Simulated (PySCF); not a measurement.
C4H13NSSi

```xyz
20

C     3.0871   -0.0620    0.4890
S     2.5253    1.5219    1.1241
Si    0.5153    1.7580    0.4044
N    -0.2042    0.2338    0.5788
C    -1.2050   -0.3162   -0.2527
C    -1.0602   -1.8543   -0.1999
C    -2.6773    0.1310    0.0422
H     2.7010   -0.1162   -0.5319
H     2.7347   -0.9141    1.1034
H     4.1816   -0.0475    0.5167
H     0.0709    2.9526    1.0532
H     0.4649    1.8498   -1.0341
H    -0.3854   -0.0682    1.5255
H    -0.9943   -0.0348   -1.3296
H    -1.2403   -2.3143   -1.1370
H    -0.0167   -2.0406    0.1151
H    -1.6188   -2.3695    0.5811
H    -3.1100   -0.3082    0.9790
H    -2.7322    1.1621    0.2909
H    -3.3134   -0.1275   -0.8551
```

Geometry: GFN2-xTB, MD frame at 250 fs, 300 K.

All numbers below come from PBE0/pcSseg-1, SCF density, gas phase, non-relativistic in PySCF 2.14.0.

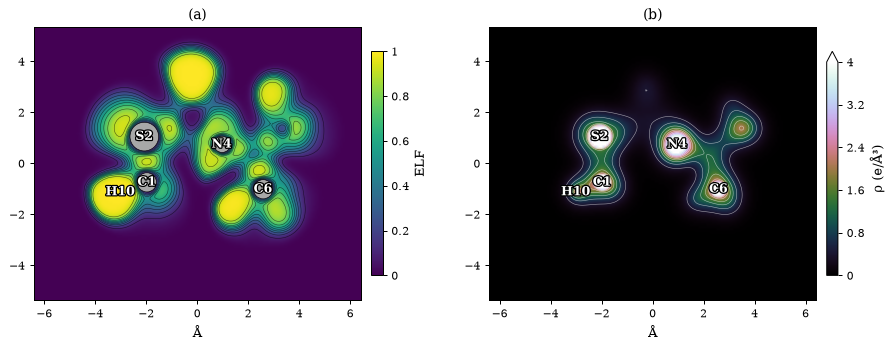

Figure 1. (a) electron localisation function; (b) electron density on the plane of atoms S2, C1 and H10. Grey discs cover the atomic cores in the ELF map.

Q: Interpret the plot.

A: The plane passes through C, S, N and H nuclei. C–S (1.80 Å): ρ at the midpoint is about 1.2 e/Å³; the ELF peaks at about 0.90 between the atoms (a shared electron pair). The ELF also peaks beside S2, away from the bonds: lone-pair regions.

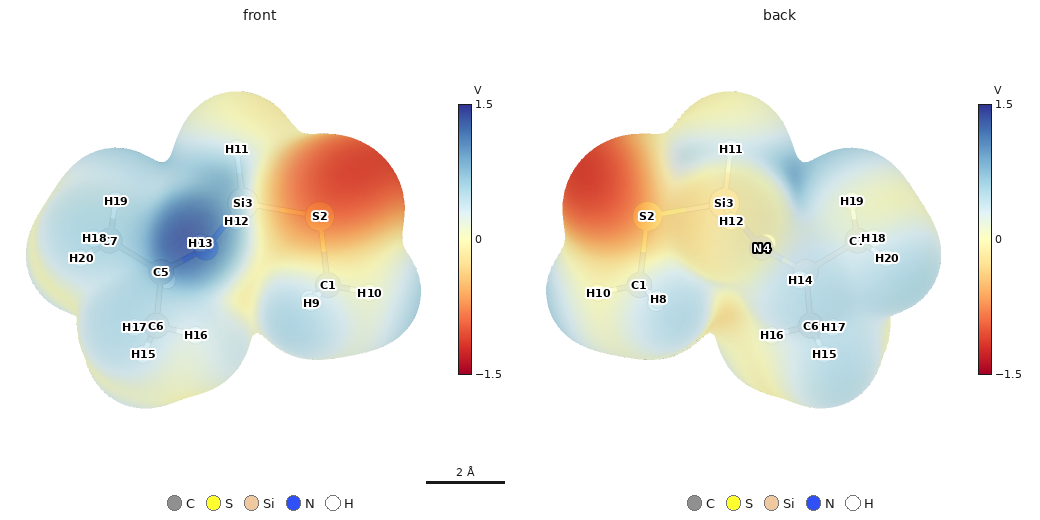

Figure 2. The molecular electrostatic potential painted on the density surface at 0.001 e/bohr³, seen from the front and from behind; the colour scale runs from red (negative) to blue (positive).

Q: Which sites attract a positive test charge, and which a negative one?

A: A positive charge is drawn to the negative regions and a negative charge to the positive ones. The most negative region (about −1.1 V) lies over S2, the most positive (about +1.3 V) over H13.

Cost: the PBE0/pcSseg-1 NMR shielding run behind this (20 atoms in its input) needed 37 s of wall time on one thread of Intel Xeon Platinum 8488C, with a peak memory of 0.88 GiB. The host was shared with other jobs.
